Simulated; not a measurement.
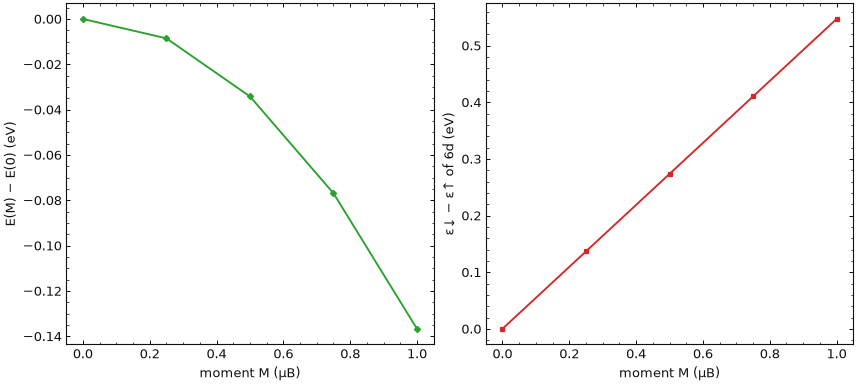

For Th⁺ in [Rn] 6d1 7s2, the spin moment of the 6d shell is fixed at a series of values. Method: scalar-relativistic Kohn-Sham, PBE, spin-polarised, spherical densities, finite nucleus; computed with the in-house radial solver. The plot shows the energy and the exchange splitting.

What is the spin-polarisation energy, and which exchange integral follows?

Answer. The energy falls with the moment, to −0.137 eV at M = 1 μB, the largest moment run; with one electron or hole in the shell the exact energy would hardly depend on M, so most of the fall is the functional's fractional-spin error. A fit E = −I M²/4 gives an exchange integral I of about 0.55 eV, and the exchange splitting grows nearly in proportion to M, to 0.547 eV (0.55 eV per μB).

Run times: 5 timed runs behind this took 0.43 s of wall time each, on one thread (processor not recorded).
